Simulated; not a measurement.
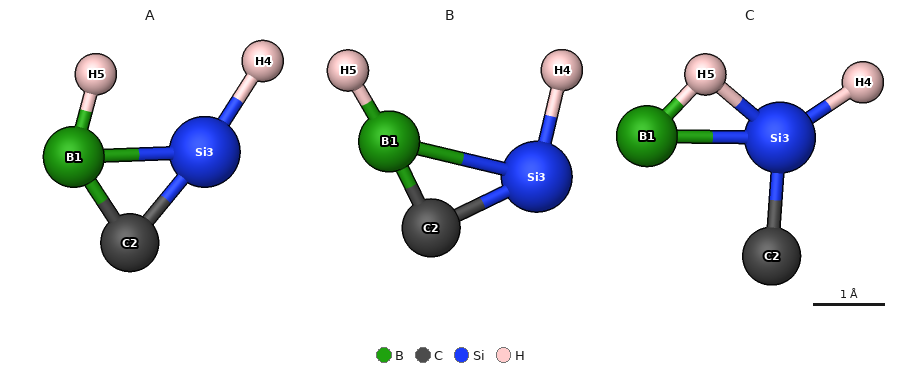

3 geometries from one relaxation of CH₂BSi (multiplicity 2), in shuffled order. Style: ball-and-stick. Shown at a tilt.

It is one of the separated reactants of a reaction.

These are results of UKS PBE-D4/def2-SVP, not measurements. Settings: force threshold 0.03 eV/Å; at most 250 steps.

### Order the frames from highest to lowest energy.

C, A, B. They are steps 0, 5, 14, at +564.2 kJ/mol, +153.5 kJ/mol relative to the last. Si3 moves most after the best rigid fit: 1.06 Å. By element the largest moves are Si 1.06 Å, H 0.84 Å, C 0.73 Å, B 0.60 Å. Among the contacts that change: Si3–H5 1.482 → 3.276 Å, B1–C2 2.513 → 1.393 Å, B1–Si3 1.950 → 2.312 Å, C2–Si3 1.676 → 1.743 Å. New bonds form: B1–C2 (2.51 → 1.39 Å). Among the angles between lasting bonds that change: Si3–B1–H5 49.4° → 135.6°, B1–Si3–H4 147.2° → 90.1°, B1–Si3–C2 87.4° → 36.9°. After 13 accepted moves (14 points after the start) the energy has fallen by 564.2 kJ/mol. The largest force component goes from 3.3 to 0.028 eV/Å. The line search rejected the trial step at point 9 of the run.

Time and hardware: the run behind this (5 atoms in its input) took 15 s of wall time on 2 threads of Arm Neoverse V2. The command was `dft run in.yaml --threads 2 --pin off --events-out ev --progress --plain --max-ram 4352MiB`. The host was shared, and the program was a development build.
